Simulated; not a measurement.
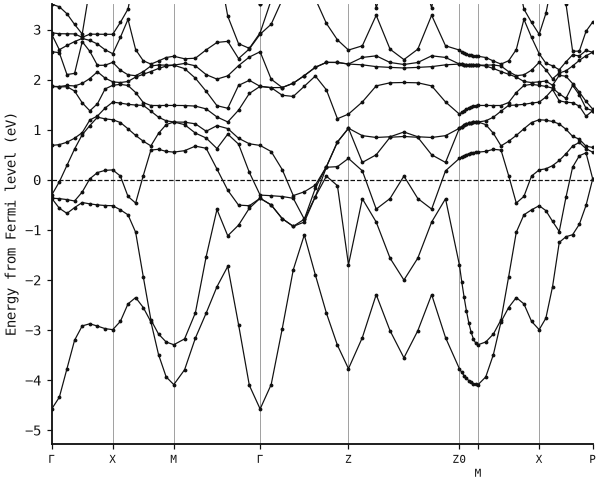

Band structure. Energies are counted from the Fermi level. The path runs straight from each named point to the next.

The input:

```
crystal:
  lattice:
    - [-1.9647934395, 1.9647934395, 1.5840513215]
    - [1.9647934395, -1.9647934395, 1.5840513215]
    - [1.9647934395, 1.9647934395, -1.5840513215]
  atoms:
    - { symbol: Pa, position: [0.0, 0.0, 0.0] }
kpoints:
  mp_grid: { grid: [13, 13, 13] }
  band_path:
    path:
      - [0.0, 0.0, 0.0]
      - [0.0, 0.0, 0.5]
      - [-0.5, 0.5, 0.5]
      - [0.0, 0.0, 0.0]
      - [0.4124967601, 0.4124967601, -0.4124967601]
      - [-0.4124967601, 0.5875032399, 0.4124967601]
      - [-0.5, 0.5, 0.5]
      - [0.0, 0.0, 0.5]
      - [0.25, 0.25, 0.25]
    npoints: 8
scf:
  occupations: { method: fermi_dirac, width: 0.05 }
hamiltonian:
  xc: lda
  pseudopotentials: { kind: paw }
output:
  forces: true
  stress: true
  eigenvalues: true
  efg: { contact_densities: true }
  populations: true
  bader: true
  dos: { projected: true, de: 0.2, e_range: [-14, 8] }
```

> Metal, semiconductor or insulator?

A metal: bands cross the Fermi level along this path.

> On which lines of the path do bands cross the Fermi level?

Bands cross the Fermi level on Γ–X, X–M, M–Γ, Γ–Z, Z–Z0, M–X and X–P, and not on Z0–M.

> Which levels at Γ lie nearest to the Fermi level?

At Γ the nearest levels lie 0.30 eV below and 0.69 eV above the Fermi level.

The cell is at −6 GPa in this functional. Spin-orbit coupling is left out, which matters for Pa.

Time and hardware: a run of the calculation behind this needed 12 s (wall time) on one thread (processor not recorded). The program was a development build.
